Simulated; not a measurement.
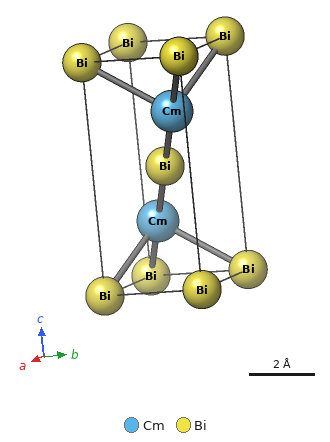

Figure 1. The structure as given in the input (ball-and-stick view of the reduced cell, seen slightly off an axis).

## Run report: CmBi, single-point calculation

CmBi (Fm-3m, 4 atoms in the cell), computed with DFT PBE, scalar-relativistic, plane waves, PAW, spin-polarised.

It belongs to a series of runs on one base structure; here: antiferromagnetic, doubled cell, propagation vector (0, 0, 1/2). Figures and captions count atoms from 1; the log counts them from 0 in places.

**Log**
```
Cm: projections on atomic orbitals take those of the free atom [Xe 4f14 5d10] 5f7 6s2 6p6 6d1 7s2, of charge +0.00 (hamiltonian.pseudopotentials.projection_atoms); the dataset's partial waves leave at most 1.5e-4 of an orbital's norm unspanned inside its sphere
Engine: dft, x86_64-unknown-linux-gnu
Pseudopotentials: kind: paw
Pseudopotential: Cm, paw, valence charge 18, recommended cutoff 420 eV (normal), Cm.paw
Pseudopotential: Bi, paw, valence charge 15, recommended cutoff 420 eV (normal), Bi.paw
Functional definition: PBE
  parameter kappa = 0.804
  parameter beta = 0.06672455060314922
  exchange = pbe_x(kappa = kappa, mu = beta*pi^2/3)
  correlation = pbe_c(beta = beta)
Crystal: 4 atoms, lattice volume = 134.718 Å³
Basis set: ecut = 420 eV, 2671 PW (Γ), exchange–correlation on 64×64×128 points (8 copies of the dense FFT grid, shifted against one another)
Bands: 48, of which v1, the nominal top of the filled ones, is band 33 counted from 1 (32 counted from 0)
Symmetry: 12 space group operations
Space group: R-3m (ITA 166), of the structure as read, at distance tolerance 5.1e-5 Å
Magnetic group: BNS 166.102 (UNI 1332), of the structure as read, at distance tolerance 5.1e-5 Å
k-points: 58 of 500
Non-local potential: Cm, projectors of the file, l = 0: 3, l = 1: 2, l = 2: 2, l = 3: 3
Non-local potential: Bi, projectors of the file, l = 0: 2, l = 1: 2, l = 2: 2, l = 3: 2
PAW form: soft (Blöchl's): semilocal exchange-correlation on the pseudo side does not see the compensation charge
PAW one-centre angular grid: Cm, 590 points (default); XC on 64 Gauss nodes
PAW one-centre angular grid: Bi, 590 points (default); XC on 64 Gauss nodes
Initial density: superposition of atomic densities (chi_scale 0.1, normalization cell)
Starting moments: Σ|m| = 14 μB on 2 of 4 sites
Starting magnetic order: antiferromagnet; a translation exchanges its spin sublattices: spin-degenerate at every k-point
Initial wavefunctions: pseudopotential atomic-orbital guess
Functional: x = pbe(κ = 0.804, μ = 0.2195149727645171), c = pbe(β = 0.06672455060314922)
iter 1 solved again at ethr=1.48e-3 eV; its pass at ethr=3.10e-3 eV (dr2=9.75e-1 eV) is discarded
SCF iter   1: F=—  HF=-57184.776802 eV  |F-HF|=—  |Δ(HF+E_count)|=         —  Δρ=1.16e-2 (↑1.16e-2 ↓1.16e-2)  dr2=9.71e-1  dr2_m=2.13e-2  M=0.000 μB ∫|m|=14.162 μB  β_m=0.30  ethr=1.48e-3  ⟨swp⟩=1.2  Hψ=13950  notcnv=0
Mixer restart at iter 1: flushing history
preconditioner: auto → Kerker (q_TF=auto, 2.422 Å⁻¹)  [metal: Δε(μ)=0.027 eV  Ē_g=14.935 eV  σ=0.050 eV  W_gap=0.28  n_scr=28 (ndim 8)  ℏωp=25.2 eV  f_vac=0.000  D(μ)=0.73/eV (n_scr^D=2)]
spin=Collinear: Kerker preconditioning applied to the charge; magnetization (m = ρ↑ − ρ↓) channel mixes plain (no charge-response kernel on spin).
SCF iter   2: F=—  HF=-57184.703029 eV  |F-HF|=—  |Δ(HF+E_count)|=   7.38e-2  Δρ=9.00e-3 (↑9.00e-3 ↓9.00e-3)  dr2=6.07e-1  dr2_m=1.12e-2  M=0.000 μB ∫|m|=14.181 μB  β_m=0.64  ethr=1.47e-3  ⟨swp⟩=1.0  Hψ=2784  notcnv=0
preconditioner: auto → Resta (q_TF=auto, 2.422 Å⁻¹)  ε∞=3.9  [insulator: Δε(μ)=0.122 eV  Ē_g=14.911 eV  σ=0.050 eV  W_gap=0.63  n_scr=28 (ndim 8)  ℏωp=25.2 eV  f_vac=0.000  D(μ)=0.84/eV (n_scr^D=2)  ε∞_Penn≈3.9]
spin=Collinear: Resta preconditioning applied to the charge; magnetization (m = ρ↑ − ρ↓) channel mixes plain (no charge-response kernel on spin).
SCF iter   3: F=—  HF=-57184.615455 eV  |F-HF|=—  |Δ(HF+E_count)|=   8.76e-2  Δρ=1.71e-3 (↑1.71e-3 ↓1.71e-3)  dr2=6.77e-3  dr2_m=1.58e-3  M=0.000 μB ∫|m|=14.231 μB  β_m=0.82  ethr=9.19e-4  ⟨swp⟩=2.6  Hψ=4539  notcnv=0
SCF iter   4: F=—  HF=-57184.633914 eV  |F-HF|=—  |Δ(HF+E_count)|=   1.85e-2  Δρ=9.09e-4 (↑9.09e-4 ↓9.09e-4)  dr2=3.28e-3  dr2_m=3.06e-4  M=0.000 μB ∫|m|=14.201 μB  β_m=0.91  ethr=1.03e-5  ⟨swp⟩=2.0  Hψ=5453  notcnv=0  defer=9
SCF iter   5: F=—  HF=-57184.638630 eV  |F-HF|=—  |Δ(HF+E_count)|=   4.72e-3  Δρ=5.06e-4 (↑5.06e-4 ↓5.06e-4)  dr2=3.93e-4  dr2_m=2.00e-4  M=0.000 μB ∫|m|=14.175 μB  β_m=0.86  ethr=4.98e-6  ⟨swp⟩=2.0  Hψ=5145  notcnv=0  defer=421
SCF iter   6: F=—  HF=-57184.638396 eV  |F-HF|=—  |Δ(HF+E_count)|=   2.33e-4  Δρ=8.42e-5 (↑8.42e-5 ↓8.42e-5)  dr2=2.14e-5  dr2_m=5.20e-6  M=0.000 μB ∫|m|=14.170 μB  β_m=0.93  ethr=5.96e-7  ⟨swp⟩=2.0  Hψ=4988  notcnv=0  defer=421
SCF iter   7: F=—  HF=-57184.638401 eV  |F-HF|=—  |Δ(HF+E_count)|=   4.78e-6  Δρ=2.09e-5 (↑2.09e-5 ↓2.09e-5)  dr2=2.83e-6  dr2_m=8.19e-9  M=0.000 μB ∫|m|=14.169 μB  β_m=0.93  ethr=3.24e-8  ⟨swp⟩=2.1  Hψ=4639  notcnv=0  defer=421
SCF iter   8: F=—  HF=-57184.638401 eV  |F-HF|=—  |Δ(HF+E_count)|=   4.24e-7  Δρ=5.11e-6 (↑5.11e-6 ↓5.11e-6)  dr2=1.80e-7  dr2_m=1.72e-9  M=0.000 μB ∫|m|=14.169 μB  β_m=0.94  ethr=4.28e-9  ⟨swp⟩=2.0  Hψ=4438  notcnv=0  defer=421
SCF iter   9: F=-57184.638401 eV  HF=-57184.638401 eV  |F-HF|=1.81e-8  |Δ(HF+E_count)|=   2.22e-8  Δρ=2.48e-6 (↑2.48e-6 ↓2.48e-6)  dr2=4.34e-8  dr2_m=6.91e-10  M=0.000 μB ∫|m|=14.169 μB  ethr=1.52e-10  ⟨swp⟩=12.5  Hψ=20330  notcnv=0
SCF 1 converged in 9 iterations: F = -57184.638401 eV  dr2 = 4.34e-8
  greatest PAW one-centre occupation: 0.994 electrons in one spin orbital (limit 2), on the Cm atom at site 2 (counted from 0), in its partial waves of l = 0
```

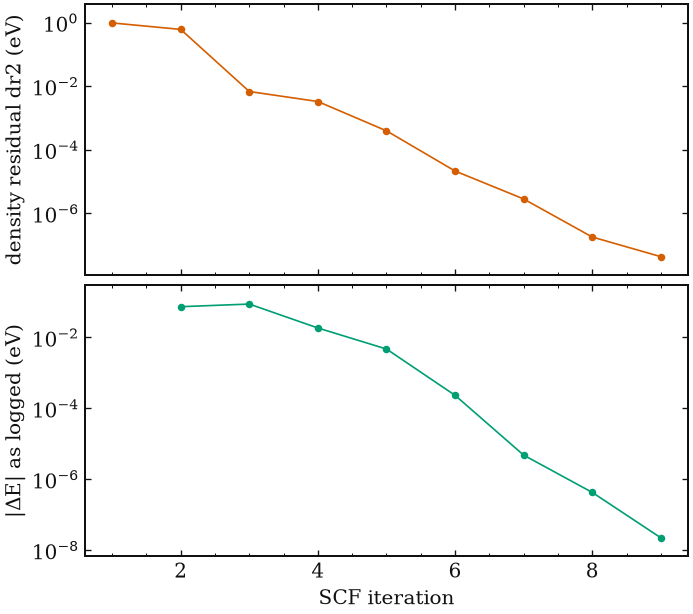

Figure 2. Convergence of the self-consistent field: density residual dr2 and size of the energy change against the SCF iteration. The residual falls at every step.

```
WARN: an SCF from ferromagnetic starting moments (-7.00, 0.00, -7.00, 0.00 Bohr magnetons, atom by atom) was not made, by what the run has read of turns of its moments that order reads lower: the deck asks for what bars it, or types moments that do (magnetization.spin_polarized, in the input reference, names some of the keys), or the run goes by scf.lower_state_search: light, the default, which as a rule tries one only behind a close that has lost an order of both signs, or on which an open d or half-filled 4f shell of a PAW file has lost a moment that was set nearer to Hund's than to what is left; or, under a Hubbard U, one that names an f shell that the input leaves bare beside given moments, or a larger moment for a shell of low spin that is given one. standard, with a start from the atoms, tries one behind each close (in a relaxation, ahead of its steps or at their end). To set out from that order, type those moments (crystal.atoms[].spin; where shells were raised to Hund's moment, beside crystal.symmetry.detect: false) under scf.lower_state_search: light. The bands of the close that named these starting moments, or of the one ahead of a search that led to it (under cold or Methfessel-Paxton smearing those of the Gaussian ahead of it) read a cost of -41.55 meV for the turn to them, carried on from a small turn
SCF converged after 9 iterations
Magnetization: 0.0000 μB (33.0000 up, 33.0000 down)
Absolute magnetization: 14.1689 μB (∫|ρ↑−ρ↓|, with the PAW one-centre terms)
Spin contamination: 6.9912 ħ² per cell (⟨S²⟩ above its minimum at these occupations)
Per-site moments (μB) at R_I (Å): [(6.79074062469514, 1.3321273564912501), (1.8000292080660484e-16, 1.3321273564912501), (-6.79074062469514, 1.3321273564912501), (-1.7645116575862732e-16, 1.3321273564912501)]
Free energy (F): -57184.638401 eV
Harris-Foulkes:  -57184.638401 eV  (|F-HF|=1.81e-8)
Internal energy: -57184.637306 eV  (E = F + TS)
E sigma→0 (E₀):  -57184.637853 eV
Entropy (-TS):   -0.001095 eV (-0.274 meV/atom)
Fermi energy:    11.759506 eV
--- Per-component energies (eV) ---
  E_band       = -212.136187
  E_kinetic    = 1317.998019
  E_local      = -6928.647587  (includes V_loc(G=0)·N_el)
  E_nonlocal   = 2687.471661
  E_hartree    = 2458.623078
  E_xc         = -651.004512
  E_vxc        = -668.859112  (∫ρ·V_xc dr)
  E_paw        = -49145.383484  (= ΣΔE_a)
  E_vpaw       = -1537.327356  (= ΣTr[D̂ρ^β])
  E_aug_tail   = -0.000859  (compensation charges beyond the density's cutoff)
  E_ewald      = -6923.693621
  E_smearing   = -0.001095  (= −TS)
  E_closure    = 0.000000  (closes the sum)
  Σ components = -57184.638401   (vs F -57184.638401, Δ=0.00e0)
--- Forces (eV/Å), atoms counted from 1 ---
  atom   1  Cm     0.00000000     0.00000000     0.00000000
  atom   2  Bi    -0.00000000    -0.00000000     0.00000000
  atom   3  Cm     0.00000000     0.00000000     0.00000000
  atom   4  Bi     0.00000000     0.00000000    -0.00000000
  max |Σ_I F_I| component: 4.54e-28 eV/Å
--- Stress (GPa, compression-positive) ---
        0.067402       0.041000      -0.041000
        0.041000       0.067402      -0.041000
       -0.041000      -0.041000       0.067402
  P = ⅓ Tr σ = 0.0674 GPa (0.674 kbar)
--- Band table (eV; the first three rows and the last of 116) ---
  k-point 0 ↑: bands = ["-40.2272", "-36.4832", "-10.3878", "-10.3878", "-10.2608", "-10.0543", "-10.0543", "-10.0029", "-10.0029", "-10.0029", "-9.9953", "-9.9953", "-9.9676", "-9.8371", "-9.8371", "-7.5304", "-7.4097", "-7.4097", "0.8158", "2.0152", "7.6375", "8.5857", "8.5857", "8.5954", "8.6533", "8.6866", "8.6866", "8.7326", "10.1664", "10.1664", "11.8129", "11.8717", "11.8717", "12.4408", "12.5555", "12.5555", "12.6543", "13.1828", "13.1828", "13.1834", "13.5970", "13.7246", "13.7522", "13.7522", "14.1528", "14.1528", "15.2363", "15.3911"]
  k-point 1 ↑: bands = ["-40.2272", "-36.4832", "-10.3847", "-10.3847", "-10.2597", "-10.0630", "-10.0630", "-10.0034", "-10.0025", "-10.0025", "-9.9962", "-9.9962", "-9.9679", "-9.8308", "-9.8308", "-7.5319", "-7.4099", "-7.4099", "0.9119", "1.8740", "7.8827", "8.5790", "8.5790", "8.6186", "8.6593", "8.6862", "8.6862", "8.7326", "10.2802", "10.2802", "11.2543", "11.7393", "11.7393", "12.3645", "12.5312", "12.5312", "12.6543", "12.7412", "12.9883", "12.9883", "13.3920", "13.4627", "13.4627", "14.5435", "15.0421", "15.0421", "15.1418", "15.1775"]
  k-point 2 ↑: bands = ["-40.2272", "-36.4832", "-10.3795", "-10.3795", "-10.2578", "-10.0768", "-10.0768", "-10.0043", "-10.0009", "-10.0009", "-9.9983", "-9.9983", "-9.9684", "-9.8216", "-9.8216", "-7.5345", "-7.4102", "-7.4102", "1.1769", "1.5397", "8.3049", "8.5688", "8.5688", "8.6454", "8.6854", "8.6854", "8.7326", "8.8959", "10.1490", "10.5522", "10.5522", "11.3856", "11.3856", "12.2498", "12.4948", "12.4948", "12.6319", "12.6543", "12.7020", "12.7020", "13.5505", "13.6828", "13.6828", "14.0490", "14.6922", "14.6922", "16.3633", "16.3633"]
  k-point 57 ↓: bands = ["-40.2262", "-36.4819", "-10.4058", "-10.3636", "-10.3424", "-10.0598", "-10.0108", "-10.0076", "-10.0037", "-9.9994", "-9.9935", "-9.9901", "-9.9256", "-9.9005", "-9.8464", "-7.5398", "-7.5030", "-7.4486", "1.8239", "1.8726", "8.3476", "8.5552", "8.6336", "8.6744", "8.6836", "8.6851", "8.7034", "8.7688", "9.2312", "9.9379", "10.0766", "10.2281", "10.3874", "12.4451", "12.4777", "12.4781", "12.4947", "12.5775", "12.5865", "12.5995", "13.9956", "14.2642", "14.5848", "14.9177", "15.3685", "15.6042", "16.0097", "16.2979"]
--- Löwdin populations: 4 sites ---
  site symbol       q [e]    m [muB]
     0     Cm     17.6990     7.0462
     1     Bi     15.2593     0.0000
     2     Cm     17.6990    -7.0462
     3     Bi     15.2593     0.0000
  spilling = 0.001264 (of n_electrons = 66.000000)
```

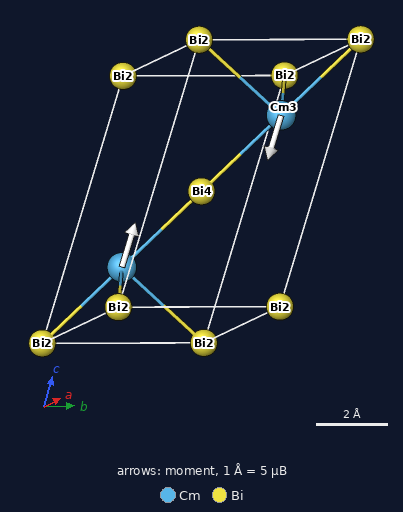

Figure 3. Magnetic moments of the sites as white arrows (ball-and-stick view of the reduced cell, seen at an oblique angle; atoms are numbered from 1 in the order of the input); small moments hardly show. The run is collinear, so the axis drawn is arbitrary. Site moments: Cm1 (6.79 μB); Cm3 (−6.79 μB). They are counted near the atoms and needn't add up to the moment of the cell.

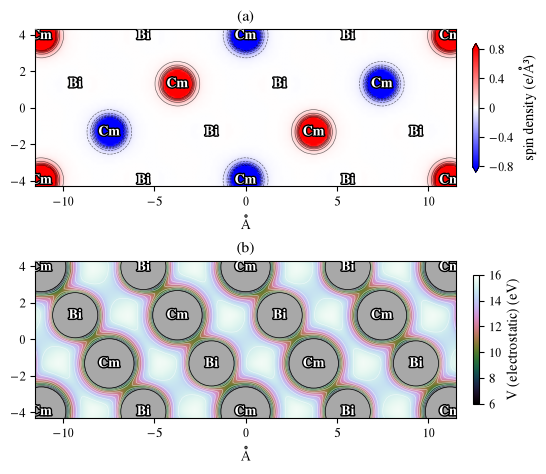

Figure 4. (a) magnetisation density (up minus down); (b) electrostatic potential energy of an electron on the (110) plane of the conventional cell of the magnetic structure. Grey discs, where drawn, cover atomic cores. Atoms in the plane: Cm and Bi. The cell of the calculation (4 atoms) carries 0.0 μB net. Outside the cores the potential energy rises away from the atoms and is highest about 2.7 Å from the nearest atoms; outside the discs it spans about 9 eV, and its zero is arbitrary. The plotted fields are those of the smooth pseudo-waves, so they aren't physical inside the PAW spheres.

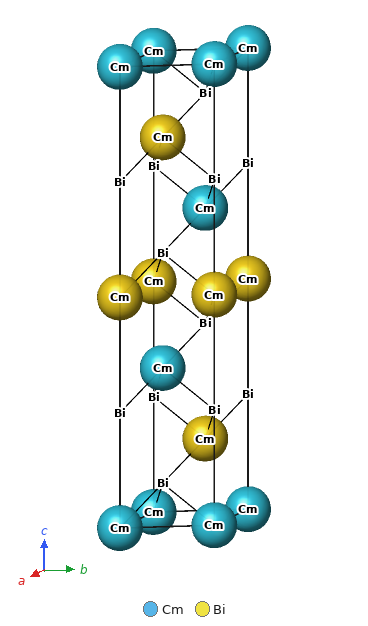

Figure 5. Isosurfaces of the spin density (up minus down) at +0.15 (yellow) and −0.15 e/Å³ (cyan), seen slightly off an axis. Sticks mark near contacts. The outline is the cell set on symmetry axes of the magnetic structure. The cell of the calculation (4 atoms) carries 0.0 μB net.

This output came from the following input.

**Input file**
```yaml
crystal:
  lattice:
    - [0.0, 3.2293996521, 3.2293996521]
    - [3.2293996521, 0.0, 3.2293996521]
    - [6.4587993042, 6.4587993042, 0.0]
  atoms:
    - { symbol: Cm, position: [0.5, 0.5, 0.25], spin: 7.0 }
    - { symbol: Bi, position: [0.0, 0.0, 0.0] }
    - { symbol: Cm, position: [0.5, 0.5, 0.75], spin: -7.0 }
    - { symbol: Bi, position: [0.0, 0.0, 0.5] }
basis:
  ecutwfc: 420
  ecutrho_ratio: 4
kpoints:
  mp_grid: { grid: [10, 10, 5] }
hamiltonian:
  xc: pbe
scf:
  occupations: { method: gaussian, width: 0.05 }
output:
  forces: true
  stress: true
  eigenvalues: true
  populations: true
  write_density: true
  write_potential: true
  elf: true
  volumetric_format: npy
magnetization:
  spin_polarized: true
```

Launch command:
```bash
dft run input.yaml --threads 2 --pin off --max-ram 2662MiB --backend cpu --events-out ev --progress --plain --runs-dir out
```

**Summary**

- outcome: converged
- space group (tolerance 0.01 Å): Fm-3m (225)
- electrons treated: 66
- free energy: −57184.6384 eV
- Fermi energy: 11.760 eV
- gap on the k-point mesh: none (metallic)
- net moment of the cell: 0.00 μB
- integrated absolute moment: 14.17 μB
- pressure: 0.07 GPa
- largest force (length of the vector): under 0.001 eV/Å
- hardware: 2 threads of an x86-64 CPU, shared host
- wall time: 24 s (CPU time 45 s)
- peak memory: 0.9 GiB

**Remarks**

The electronic state found may not be the lowest one. The program warns: another magnetic order may lie lower. Spin–orbit coupling is left out, which matters for Bi and Cm.
